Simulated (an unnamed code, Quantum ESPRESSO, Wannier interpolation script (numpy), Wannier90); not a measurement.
# free-standing square Co monolayer, spacing 2.65 A: intrinsic Hall effects, part 3 of 3

Aim: the intrinsic anomalous Hall and Nernst conductivities of free-standing square Co monolayer, spacing 2.65 A, and how far they are converged.

Quantum ESPRESSO and Wannier90; PBE, plane waves, spinors with spin–orbit coupling; Wannier interpolation.

So far. Step 2 (The state with spin–orbit coupling): The run ends ferromagnetic, in the typed pattern. Step 6 (A variant): The subspace is picked from the outer window, which must hold at least as many states as functions at every k-point. Its top has to go up.

## Step 9: Hall conductivity by postw90 (continued)

Level of this step: PBE plane-wave DFT on spinors with spin-orbit coupling, PseudoDojo norm-conserving fully relativistic potentials; Wannier interpolation, rigid bands, intrinsic parts; majority spin along the axis (Wannier90).

T = 0 K, mesh [60, 60, 1]. The anomalous Hall conductivity, xy by shift of the Fermi energy, zero at the Fermi energy typed for the model:

```tsv
shift of the Fermi energy (eV)	anomalous Hall conductivity, xy (e²/h)
-1.000	-0.322
-0.900	-0.351
-0.800	-0.511
-0.700	-1.32
-0.600	-2.64
-0.500	-0.933
-0.400	-0.33
-0.300	0.023
-0.200	0.03
-0.100	0.081
0.000	0.189
0.100	0.34
0.200	0.599
0.300	-0.614
0.400	0.402
0.500	1.70
0.600	0.407
0.700	0.352
0.800	0.186
0.900	0.148
1.000	0.129
```

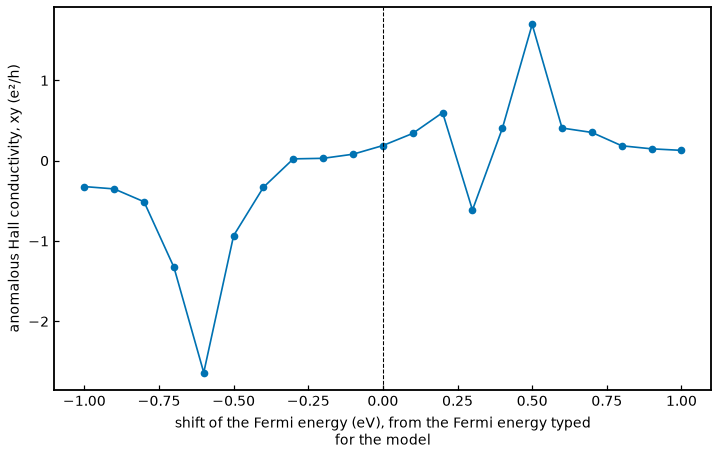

Anomalous Hall conductivity, xy against shift of the Fermi energy.

The scan is centred on the Fermi energy typed for the model. At zero temperature and on this coarse mesh it is a rough check.

## Step 10: Berry-phase sums

The Berry curvature peaks sharply where spin–orbit coupling splits states near the Fermi energy, so the sum is repeated on finer meshes, and a temperature smooths the occupation step.

A script takes Wannier90's subspace and gauge as they are, with no iterations of its own, and reads the exact spin matrices. Pairs of states closer than 0.02 eV are damped in the spin and orbital sums (the key broadening serves the optics alone). Meshes are rounded to multiples of the Wannier mesh, and the results are averaged over the point group, which imposes its zeros and equalities. The key l_leaves_out drops the listed p shells from the orbital operator. The cell holds 14.0 Å along the normal, vacuum included. Logs give S/cm of that cell; tables and results give the sheet's conductance, and components with a current or field along the normal have no meaning. The axis is that of the majority spin, which the programs print as a positive magnetization.

Contents of berry.in:

```
seed = w
model = wannier90
reduce_mesh = true
fermi_energy = -1.79713
temperature = 300
threads = 4
electrons = 9
moments = -0.000 -0.000 2.190
meshes = 60 60 1  130 130 1  200 200 1
outer_window = -6.66 25.93
frozen_window = -6.66 1.2
l_leaves_out = 2  # p shells of the metals
broadening = 0.1
plane = -0.5 -0.5 -0.0  1 0 0  0 1 0
plane_points = 61
node_window = 0.2
node_mesh = 14
```

On the command line:

```console
$ python berry.py berry.in
```

Log:

```text
Wannier interpolation of Berry-phase quantities

 bands 81, functions 18, k-points 25 (5 5 1), neighbours 6
 states in the outer window: 62 to 78; frozen: 10 to 14
 subspace: Omega_I = 14.4593 A^2 [...]; least singular value of the projections 3.07e-01; [...]; share on the trial orbitals 0.9640
 total spread 23.4401 A^2
   n      centre (A)                     spread (A^2)
   1    0.0000    0.0000    7.0000     1.8862
   2    0.0000    0.0000    7.0000     1.9305
   3    0.0000    0.0000    7.0000     2.6653
   4    0.0000    0.0000    7.0000     2.7786
   5    0.0000    0.0000    7.0000     2.1783
   6    0.0000    0.0000    7.0000     2.2349
[...]
sums are averaged over 16 operations of the point group (8 with time reversal)
 Fermi level of the model for 9 electrons at 300 K: -1.7530 eV (+44 meV from the typed one)
 model ready after 1 s

 anomalous Hall conductivity at the Fermi level (S/cm)
   mesh            T = 0: yz          zx          xy    |  T: yz          zx          xy       seconds   points summed
   60   60    1          0.0         0.0        71.3  |         0.0         0.0        77.1       0.5      3600
  130  130    1          0.0         0.0        69.7  |         0.0         0.0        78.8       0.4      2625
  200  200    1          0.0         0.0        74.1  |         0.0         0.0        76.9       0.7      5775
 mesh 60 60 1: spin Hall z:xy x:yz y:zx      34.2      -0.2       1.8; orbital     512.8    -109.5     -41.3; Nernst   0.000   0.000  -0.307
 mesh 130 130 1: spin Hall z:xy x:yz y:zx      33.1      -0.2       2.2; orbital     514.4    -109.5     -41.7; Nernst   0.000   0.000  -0.305
 mesh 200 200 1: spin Hall z:xy x:yz y:zx      34.2      -0.2       1.8; orbital     512.8    -109.5     -41.2; Nernst   0.000   0.000  -0.308
 largest part removed by the averaging on the shifted mesh 60 60 1 (noise of model and mesh): ahc 0, shc 1, ohc 0

 at the Fermi level, T = 300 K: states below 9.000, density of states 2.435 /eV a cell
 anomalous Nernst conductivity yz zx xy (A/(m K)):     0.000     0.000    -0.308
 plasma energies xx yy zz (eV):    3.855    3.855    0.000
 spin moment of the model (muB):    0.000    0.000    2.105
 orbital moment about the atoms (muB):   0.0000   0.0000   0.1649
 spin Hall conductivity ((hbar/e) S/cm); rows current, columns field
   x         0.0        0.0        0.0
             0.0        0.0       -0.2
             0.0       -1.8        0.0
   y         0.0        0.0        0.2
             0.0        0.0        0.0
             1.8        0.0        0.0
   z         0.0       34.2        0.0
           -34.2        0.0        0.0
             0.0        0.0        0.0
 orbital (atom-centred) Hall conductivity ((hbar/e) S/cm); rows current, columns field
   x         0.0        0.0        0.0
             0.0        0.0     -109.5
             0.0       41.2        0.0
   y         0.0        0.0      109.5
             0.0        0.0        0.0
           -41.2        0.0        0.0
   z         0.0      512.8        0.0
          -512.8        0.0        0.0
             0.0        0.0        0.0
[...]
curvature map on 61 x 61 points: largest |Omega| x y z (A^2)        0.0        0.0       91.8

 touching points of neighbouring bands within 0.2 eV: 8 found (0 s; the search isn't exhaustive)
    k (fractional)              lower band  E-EF (eV)  Chern number
  -0.2684  -0.1374   0.0000       10       0.050 line or unresolved
  -0.1374  -0.2684   0.0000       10       0.050 line or unresolved
   0.1461   0.2466   0.0000       10       0.017 line or unresolved
   0.2466   0.1461   0.0000       10       0.017 line or unresolved
  -0.1230   0.3038   0.0000       10       0.106 line or unresolved
   0.3038  -0.1230   0.0000       10       0.106 line or unresolved
   0.1652  -0.2049   0.0000       10      -0.031 line or unresolved
  -0.2048   0.1652   0.0000       10      -0.031 line or unresolved

 done after 3 s
```

Run time: 3.4 s. Hardware: 4 threads of AMD EPYC 9B14 (Zen 4), shared host; peak memory 0.13 GiB; 8.3 s of CPU time.

The model misses the run's bands near the Fermi energy by more than 50 meV r.m.s. or 400 meV, so its sums are not taken as properties.

This step gave:

| Item | Value |
| --- | --- |
| least singular value of the projections | 0.3074 |
| miss along the path near the Fermi energy, r.m.s. | 0.07 eV |
| miss along the path near the Fermi energy, largest | 0.6072 eV |

## Step 11: Summary of results

| Item | Value |
| --- | --- |
| Hall conductivities | none obtained |

In words: No Hall value is taken from this chain: the model missed its limits, as told above.

[Logs and program files are shortened in this print: banners, set-up blocks, solver, clock and traceback lines can be left out without a mark of their own.]

[Logs are printed without paths, hosts, clocks, repeated set-up lines and the standing remarks that a program may print on its own settings, such as how far it seeks lower states.]

[Hosts, paths, dates, database ids (printed as entryN), source tags and the programs' standing remarks are cut or masked in the printed files.]

[Where a cell is said to come from a database of computed structures, the database is the Materials Project.]

[Lattice constants of own cells that a recipe calls measured were typed without a cited source.]

[This study's Quantum ESPRESSO runs used version 7.5.]
